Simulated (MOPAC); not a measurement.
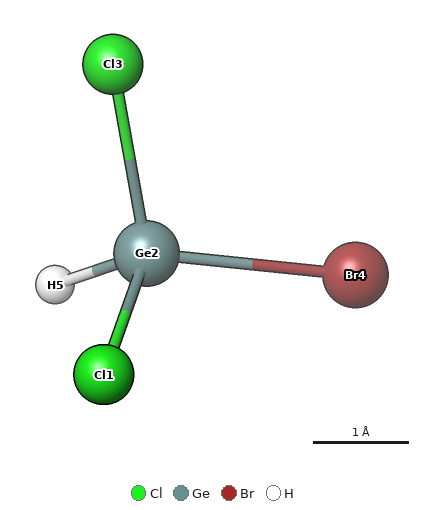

Fig. 1: The structure (ball-and-stick view, seen at a tilt; atoms are numbered from 1 in the order of the input). Sticks mark near contacts. Bond lengths as drawn: Br–Ge 2.28 Å, Cl–Ge 2.13 Å and Ge–H 1.56 Å.

Frequency calculation of GeHBrCl₂

GeHBrCl₂, SMILES [Cl][GeH]([Cl])[Br], computed with AM1, closed shell (MOPAC 23.2.5).

The geometry was optimised with AM1.

The input (job.mop):
```
am1 thermo(298,398,100) force threads=1 aux(precision=6)
BrCl2GeH frequencies
[Cl][GeH]([Cl])[Br]
Cl -1.135630 1 -0.105377 1 1.729664 1
Ge 0.107311 1 0.101672 1 0.011633 1
Cl 1.271085 1 -1.679211 1 -0.104296 1
Br -1.200366 1 0.263029 1 -1.843611 1
H 1.056844 1 1.326572 1 0.206692 1
```

Machine: 1 thread of Intel Xeon @ 2.90GHz (Ice Lake), 64 GiB of memory available, shared host.

Command:
```bash
mopac job.mop
```

Log:
```
MOPAC v23.2.5
AM1 CALCULATION RESULTS

 *  AM1        - The AM1 Hamiltonian to be used
 *  FORCE      - FORCE CALCULATION SPECIFIED
 *  THREADS=1  - MULTI-THREADING NOT USED
 *  AUX        - OUTPUT AUXILIARY INFORMATION
 *  THERMO     - THERMODYNAMIC QUANTITIES TO BE CALCULATED
am1 thermo(298,398,100) force threads=1 aux(precision=6)
 BrCl2GeH frequencies
 [Cl][GeH]([Cl])[Br]
   ATOM   CHEMICAL          X               Y               Z
  NUMBER   SYMBOL      (ANGSTROMS)     (ANGSTROMS)     (ANGSTROMS)

     1      Cl         -1.13563000  *  -0.10537700  *   1.72966400  *
     2      Ge          0.10731100  *   0.10167200  *   0.01163300  *
     3      Cl          1.27108500  *  -1.67921100  *  -0.10429600  *
     4      Br         -1.20036600  *   0.26302900  *  -1.84361100  *
     5       H          1.05684400  *   1.32657200  *   0.20669200  *

          CARTESIAN COORDINATES

    NO.       ATOM           X           Y           Z

     1        Cl         -1.1356     -0.1054      1.7297
     2        Ge          0.1073      0.1017      0.0116
     3        Cl          1.2711     -1.6792     -0.1043
     4        Br         -1.2004      0.2630     -1.8436
     5         H          1.0568      1.3266      0.2067

           Empirical Formula: H Cl2 Ge Br  =     5 atoms

      MOLECULAR POINT GROUP   :   Cs

      RHF CALCULATION, NO. OF DOUBLY OCCUPIED LEVELS = 13

          HEAT OF FORMATION =     -82.791263 KCALS/MOLE

          CARTESIAN COORDINATE DERIVATIVES

   NUMBER  ATOM         X            Y            Z

     1      Cl     -0.005529     0.006982    -0.004725
     2      Ge      0.005609    -0.010351     0.018335
     3      Cl     -0.003955     0.000057     0.002895
     4      Br      0.001958     0.007597    -0.006585
     5       H      0.001916    -0.004285    -0.009920

 DIPOLE           X         Y         Z       TOTAL
 POINT-CHG.     1.233    -1.646    -1.697     2.666
 HYBRID        -0.395     0.528     0.003     0.659
 SUM            0.837    -1.119    -1.694     2.196

          GRADIENT NORM =   0.02874

          MOLECULAR WEIGHT =  224.41

          ROTATIONAL CONSTANTS IN CM(-1)

          A =    0.07093517   B =    0.03918341   C =    0.02786444

           PRINCIPAL MOMENTS OF INERTIA IN UNITS OF 10**(-40)*GRAM-CM**2

          A =      394.6244   B =      714.4031   C =     1004.6049

          ORIENTATION OF MOLECULE IN FORCE CALCULATION

    NO.       ATOM         X         Y         Z

     1         Cl      -2.1576    0.0359   -0.6715
     2         Ge      -0.0270    0.0359   -0.6715
     3         Cl       0.5723    2.0804   -0.6715
     4         Br       0.7218   -0.9633    1.2308
     5          H       0.4887   -0.6528   -1.9753

    FIRST DERIVATIVES WILL BE USED IN THE CALCULATION OF SECOND DERIVATIVES

          ESTIMATED TIME TO COMPLETE CALCULATION =        0.00 SECONDS

    FOR POINT-GROUP Cs   THERE ARE   2 UNIQUE SYMMETRY FUNCTIONS.

 STEP:   1 TIME =     0.00 SECS, INTEGRAL =      0.00 TIME LEFT: 172800.00
 STEP:   2 TIME =     0.01 SECS, INTEGRAL =      0.01 TIME LEFT: 172799.99
 STEP:   3 TIME =     0.00 SECS, INTEGRAL =      0.01 TIME LEFT: 172799.99
 STEP:   4 TIME =     0.00 SECS, INTEGRAL =      0.01 TIME LEFT: 172799.99
 STEP:   5 TIME =     0.01 SECS, INTEGRAL =      0.02 TIME LEFT: 172799.98
 STEP:   6 TIME =     0.00 SECS, INTEGRAL =      0.02 TIME LEFT: 172799.98
 STEP:   7                       INTEGRAL =      0.02 TIME LEFT: 172799.98
 STEP:   8                       INTEGRAL =      0.02 TIME LEFT: 172799.98
 STEP:   9                       INTEGRAL =      0.02 TIME LEFT: 172799.98
 STEP:  10 TIME =     0.00 SECS, INTEGRAL =      0.02 TIME LEFT: 172799.98
 STEP:  11 TIME =     0.01 SECS, INTEGRAL =      0.02 TIME LEFT: 172799.98
 STEP:  12 TIME =     0.00 SECS, INTEGRAL =      0.02 TIME LEFT: 172799.98
 STEP:  13 TIME =     0.00 SECS, INTEGRAL =      0.02 TIME LEFT: 172799.98
 STEP:  14 TIME =     0.01 SECS, INTEGRAL =      0.03 TIME LEFT: 172799.97
 STEP:  15 TIME =     0.01 SECS, INTEGRAL =      0.04 TIME LEFT: 172799.96

(To convert to Hartree/Bohr^2, multiply by (10^(-21) x N x a0^2)/(4.184 x 627.51) =  0.0642)

           FORCE MATRIX IN MILLIDYNES/ANGSTROM

                 Cl  1      Ge  2      Cl  3      Br  4       H  5
 ------------------------------------------------------------------
    Cl    1   2.684721
    Ge    2   2.547209   6.005995
    Cl    3   0.155828   2.548338   2.684721
    Br    4   0.127326   1.973052   0.127361   2.133673
     H    5   0.095953   1.990596   0.096301   0.087461   2.058945

          HEAT OF FORMATION =     -82.791263 KCALS/MOLE

          ZERO POINT ENERGY       6.415 KCAL/MOL

           NORMAL COORDINATE ANALYSIS (Total motion = 1 Angstrom)

   Root No.       1         2         3         4         5         6         7         8

                 1 A"      1 A'      2 A'      3 A'      4 A'      2 A"      5 A'      3 A"

                  98.9     112.8     136.8     298.3     425.4     443.4     549.4     554.9

           1   -0.1244    0.0031   -0.1071    0.0996    0.2384    0.2013   -0.0059    0.0101
           2    0.1103    0.2096   -0.2097    0.0072   -0.0036   -0.0023   -0.0007    0.0063
           3   -0.2130   -0.1764   -0.1194   -0.0083   -0.0035   -0.0054   -0.0077    0.0086
           4   -0.1206    0.0038   -0.1005    0.0457   -0.0911   -0.1203    0.0113   -0.0209
           5   -0.0903   -0.0051    0.1341   -0.0610    0.1216   -0.0901   -0.0151   -0.0157
           6    0.0000    0.1137    0.1302    0.2183   -0.0183    0.0000    0.0134    0.0000
           7    0.0709   -0.2021    0.2314   -0.0349   -0.0636    0.0544    0.0023    0.0089
           8   -0.1503    0.0559    0.0438   -0.0935   -0.2298    0.1938    0.0055    0.0079
           9    0.2131   -0.1763   -0.1194   -0.0083   -0.0035    0.0053   -0.0077   -0.0086
          10    0.1347    0.0841    0.0370   -0.0717    0.0076    0.0003   -0.0027    0.0011
          11    0.1009   -0.1123   -0.0494    0.0956   -0.0101    0.0002    0.0036    0.0008
          12   -0.0000    0.0511   -0.0143   -0.1945    0.0214   -0.0000    0.0013    0.0000
          13   -0.1126    0.0534   -0.0679    0.1150   -0.1902   -0.3574   -0.4766    0.7548
          14   -0.0843   -0.0713    0.0906   -0.1534    0.2539   -0.2678    0.6360    0.5656
          15    0.0000    0.1665    0.1604    0.2810   -0.1364    0.0001   -0.5254   -0.0002

   Root No.       9

                 6 A'

                1867.4

           1    0.0004
           2   -0.0001
           3   -0.0001
           4    0.0044
           5   -0.0059
           6   -0.0111
           7   -0.0000
           8   -0.0004
           9   -0.0001
          10   -0.0001
          11    0.0001
          12   -0.0002
          13   -0.3262
          14    0.4356
          15    0.8219

           MASS-WEIGHTED COORDINATE ANALYSIS (NORMAL COORDINATES)

   Root No.       1         2         3         4         5         6         7         8

                 1 A"      1 A'      2 A'      3 A'      4 A'      2 A"      5 A'      3 A"

                  98.9     112.8     136.8     298.3     425.4     443.4     549.4     554.9

           1   -0.2454    0.0065   -0.2178    0.1990    0.5844    0.5519   -0.0360    0.0612
           2    0.2176    0.4390   -0.4265    0.0143   -0.0089   -0.0062   -0.0042    0.0382
           3   -0.4203   -0.3694   -0.2429   -0.0165   -0.0086   -0.0147   -0.0467    0.0522
           4   -0.3404    0.0114   -0.2924    0.1307   -0.3195   -0.4718    0.0983   -0.1816
           5   -0.2550   -0.0152    0.3903   -0.1743    0.4264   -0.3535   -0.1312   -0.1361
           6    0.0001    0.3409    0.3788    0.6244   -0.0641    0.0001    0.1166    0.0000
           7    0.1400   -0.4233    0.4706   -0.0697   -0.1558    0.1491    0.0141    0.0538
           8   -0.2966    0.1170    0.0892   -0.1870   -0.5633    0.5315    0.0333    0.0480
           9    0.4204   -0.3693   -0.2429   -0.0165   -0.0085    0.0146   -0.0467   -0.0522
          10    0.3989    0.2646    0.1129   -0.2151    0.0279    0.0013   -0.0243    0.0096
          11    0.2988   -0.3531   -0.1508    0.2870   -0.0371    0.0010    0.0325    0.0072
          12   -0.0001    0.1606   -0.0437   -0.5838    0.0788   -0.0000    0.0115    0.0000
          13   -0.0374    0.0189   -0.0233    0.0388   -0.0786   -0.1652   -0.4878    0.7728
          14   -0.0281   -0.0252    0.0311   -0.0517    0.1049   -0.1238    0.6509    0.5790
          15    0.0000    0.0588    0.0550    0.0947   -0.0564    0.0000   -0.5377   -0.0002

   Root No.       9

                 6 A'

                1867.4

           1    0.0022
           2   -0.0004
           3   -0.0008
           4    0.0378
           5   -0.0505
           6   -0.0945
           7   -0.0002
           8   -0.0022
           9   -0.0007
          10   -0.0004
          11    0.0006
          12   -0.0019
          13   -0.3288
          14    0.4391
          15    0.8284

          DESCRIPTION OF VIBRATIONS

 VIBRATION          1    1A"         ATOM PAIR     ENERGY CONTRIBUTION    RADIAL
 FREQUENCY            98.92         Ge2 -- Br4         +32.1% (133.7%)      0.0%
 TRANSITION DIPOLE   0.8566         Ge2 -- H 5         +26.6% (121.6%)      0.0%
 TRAVEL (Ang.)       0.2287         Ge2 -- Cl3         +20.6% (107.1%)      2.2%
 REDUCED MASS       13.0351         Cl1 -- Ge2         +20.6% (107.1%)      2.2%
 EFFECTIVE MASS     65.8585
 FORCE CONSTANT      0.0751

 VIBRATION          2    1A'         ATOM PAIR     ENERGY CONTRIBUTION    RADIAL
 FREQUENCY           112.83         Cl1 -- Ge2         +34.4% ( 98.6%)      0.0%
 TRANSITION DIPOLE   1.0054         Ge2 -- Cl3         +34.4% ( 98.6%)      0.0%
 TRAVEL (Ang.)       0.2182         Ge2 -- Br4         +16.6% ( 68.5%)      3.1%
 REDUCED MASS       12.5574         Ge2 -- H 5         +14.7% ( 64.5%)     73.6%
 EFFECTIVE MASS     66.5230
 FORCE CONSTANT      0.0942

 VIBRATION          3    2A'         ATOM PAIR     ENERGY CONTRIBUTION    RADIAL
 FREQUENCY           136.81         Ge2 -- Br4         +29.2% (128.8%)      0.0%
 TRANSITION DIPOLE   1.5387         Cl1 -- Ge2         +28.3% (126.9%)      0.5%
 TRAVEL (Ang.)       0.1725         Ge2 -- Cl3         +28.3% (126.9%)      0.5%
 REDUCED MASS       16.5643         Ge2 -- H 5         +14.2% ( 89.9%)     87.4%
 EFFECTIVE MASS    100.5005
 FORCE CONSTANT      0.1827

 VIBRATION          4    3A'         ATOM PAIR     ENERGY CONTRIBUTION    RADIAL
 FREQUENCY           298.31         Ge2 -- Br4         +50.1% (102.1%)     98.2%
 TRANSITION DIPOLE   0.9741         Ge2 -- Cl3         +18.4% ( 61.8%)      1.0%
 TRAVEL (Ang.)       0.0846         Cl1 -- Ge2         +18.4% ( 61.8%)      1.0%
 REDUCED MASS       31.6007         Ge2 -- H 5         +13.1% ( 52.2%)     42.1%
 EFFECTIVE MASS     77.7076
 FORCE CONSTANT      1.6568

 VIBRATION          5    4A'         ATOM PAIR     ENERGY CONTRIBUTION    RADIAL
 FREQUENCY           425.37         Cl1 -- Ge2         +40.3% ( 74.2%)     80.9%
 TRANSITION DIPOLE   1.2632         Ge2 -- Cl3         +40.3% ( 74.2%)     80.9%
 TRAVEL (Ang.)       0.1053         Ge2 -- Br4         +10.8% ( 38.4%)     53.7%
 REDUCED MASS       14.3030         Ge2 -- H 5          +8.7% ( 34.4%)     28.6%
 EFFECTIVE MASS     46.1321
 FORCE CONSTANT      1.5248

 VIBRATION          6    2A"         ATOM PAIR     ENERGY CONTRIBUTION    RADIAL
 FREQUENCY           443.41         Ge2 -- Cl3         +39.2% ( 75.7%)     89.7%
 TRANSITION DIPOLE   1.3933         Cl1 -- Ge2         +39.2% ( 75.7%)     89.7%
 TRAVEL (Ang.)       0.0995         Ge2 -- H 5         +11.1% ( 40.3%)      0.0%
 REDUCED MASS       15.3632         Ge2 -- Br4         +10.4% ( 39.0%)      0.0%
 EFFECTIVE MASS     46.8135
 FORCE CONSTANT      1.7797

 VIBRATION          7    5A'         ATOM PAIR     ENERGY CONTRIBUTION    RADIAL
 FREQUENCY           549.38         Ge2 -- H 5         +96.2% ( 99.2%)      0.0%
 TRANSITION DIPOLE   0.3140         Ge2 -- Cl3          +1.3% ( 11.6%)     29.6%
 TRAVEL (Ang.)       0.3450         Cl1 -- Ge2          +1.3% ( 11.6%)     29.6%
 REDUCED MASS        1.0311         Ge2 -- Br4          +1.1% ( 10.7%)     75.7%
 EFFECTIVE MASS      2.5554
 FORCE CONSTANT      0.1834

 VIBRATION          8    3A"         ATOM PAIR     ENERGY CONTRIBUTION    RADIAL
 FREQUENCY           554.93         Ge2 -- H 5         +94.3% ( 98.5%)      0.0%
 TRANSITION DIPOLE   0.3363         Cl1 -- Ge2          +2.2% ( 14.9%)     64.1%
 TRAVEL (Ang.)       0.3365         Ge2 -- Cl3          +2.2% ( 14.9%)     64.1%
 REDUCED MASS        1.0733         Ge2 -- Br4          +1.4% ( 12.0%)      0.0%
 EFFECTIVE MASS      3.3022
 FORCE CONSTANT      0.1947

 VIBRATION          9    6A'         ATOM PAIR     ENERGY CONTRIBUTION    RADIAL
 FREQUENCY          1867.42         Ge2 -- H 5         +99.9% (100.0%)    100.0%
 TRANSITION DIPOLE   0.5289
 TRAVEL (Ang.)       0.1906
 REDUCED MASS        0.9941
 EFFECTIVE MASS      1.2188
 FORCE CONSTANT      2.0425

      SYMMETRY NUMBER FOR POINT-GROUP Cs  =  1

          SYSTEM IS A GROUND STATE

 [Cl][GeH]([Cl])[Br]
 BrCl2GeH frequencies

          MOLECULE IS NOT LINEAR

          THERE ARE  9 GENUINE VIBRATIONS IN THIS SYSTEM
          THIS THERMODYNAMICS CALCULATION IS LIMITED TO
          MOLECULES WHICH HAVE NO INTERNAL ROTATIONS

                    CALCULATED THERMODYNAMIC PROPERTIES
                                          *
   TEMP. (K)   PARTITION FUNCTION   H.O.F.    ENTHALPY  HEAT CAPACITY ENTROPY
                                   KCAL/MOL   CAL/MOLE    CAL/K/MOL  CAL/K/MOL

 298.00  VIB.     0.2552D+02                  2174.6169    12.5596    13.7351
         ROT.     0.6003D+06                   888.2803     2.9808    29.4211
         INT.     0.1532D+08                  3062.8972    15.5404    43.1561
         TRA.     0.3250D+28                  1480.4672     4.9680    42.1252
         TOT.                      -82.791    4543.3644    20.5084    85.2813

 298.00  VIB.     0.2552D+02                  2174.6169    12.5596    13.7351
         ROT.     0.6003D+06                   888.2803     2.9808    29.4211
         INT.     0.1532D+08                  3062.8972    15.5404    43.1561
         TRA.     0.3250D+28                  1480.4672     4.9680    42.1252
         TOT.                      -82.791    4543.3644    20.5084    85.2813

 398.00  VIB.     0.8247D+02                  3504.5821    13.9152    17.5740
         ROT.     0.9266D+06                  1186.3609     2.9808    30.2836
         INT.     0.7642D+08                  4690.9430    16.8960    47.8576
         TRA.     0.5016D+28                  1977.2682     4.9680    43.5627
         TOT.                      -80.666    6668.2112    21.8640    91.4203

   *: NOTE: HEATS OF FORMATION ARE RELATIVE TO THE
            ELEMENTS IN THEIR STANDARD STATE AT 298K
              (=  Standard Enthalpy of Formation).

            Hvib:  Zero-point energy is not included.
                   frequencies of less than zero cm-1 are not included.
            Hrot = (3/2)RT
            Htra = (3/2)RT + pV = (5/2)RT

            Heat capacity is Cp, not Cv

           FORCE CONSTANT IN CARTESIAN COORDINATES (Millidynes/A)

    ATOM   CHEMICAL       X               Y               Z
   NUMBER   SYMBOL  FORCE CONSTANT  FORCE CONSTANT  FORCE CONSTANT

      1      Cl        2.678428        0.141296        0.128697
      2      Ge        3.618461        3.572418        3.201818
      3      Cl        0.349401        2.470318        0.128702
      4      Br        0.335951        0.506619        1.500115
      5       H        0.379662        0.539554        1.473686

 *                    *
 * JOB ENDED NORMALLY *
 *                    *

 TOTAL JOB TIME:             0.05 SECONDS

 == MOPAC DONE ==
```

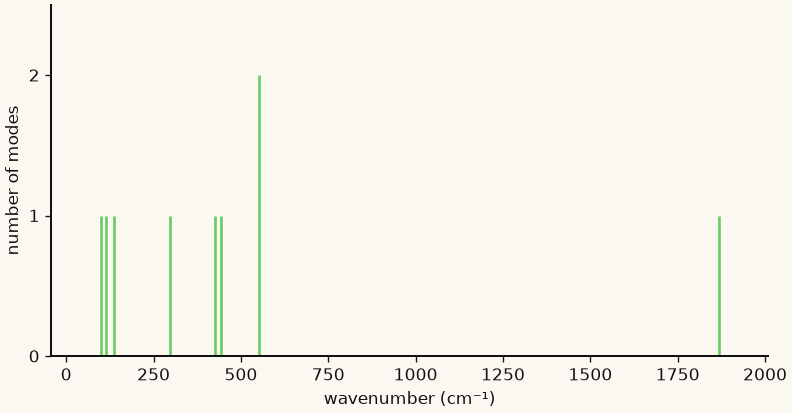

Fig. 2: Harmonic vibrational wavenumbers from the force constants; neighbouring modes closer than 8 cm⁻¹ are counted in one stick. 9 modes from 99 to 1867 cm⁻¹, none imaginary.

Results in brief:

| quantity | value |
| --- | --- |
| outcome | converged |
| heat of formation | −82.79 kcal/mol |
| basis functions | 17 |
| zero-point energy | 0.010223 hartree |
| wavenumbers, lowest and highest | 99 and 1867 cm⁻¹ |
| peak memory | 0.071 GiB |

Remarks:

MOPAC's energies along a path are heats of formation.
